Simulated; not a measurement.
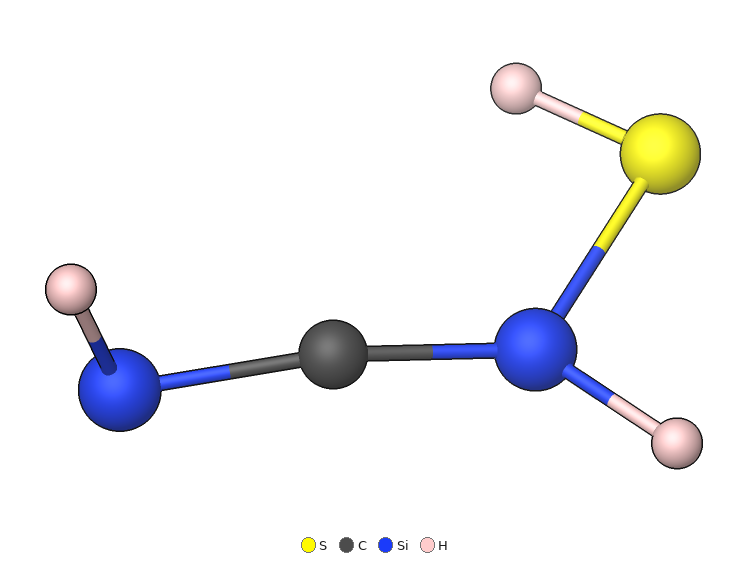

The species has charge −1 and is a spin singlet. Computed geometry: PBE0-D4/def2-TZVPD optimisation. No frequency run is at hand to confirm it as a minimum. Method: RKS r2SCAN-D4/def2-TZVPPD.

> Give the dispersion correction at this level.

−5.6 kJ/mol.

Run time: the r2SCAN-D4/def2-TZVPPD run behind this (7 atoms in its input) took 9.5 s on 2 threads of Arm Neoverse V1. The host was shared, and the program was a development build.
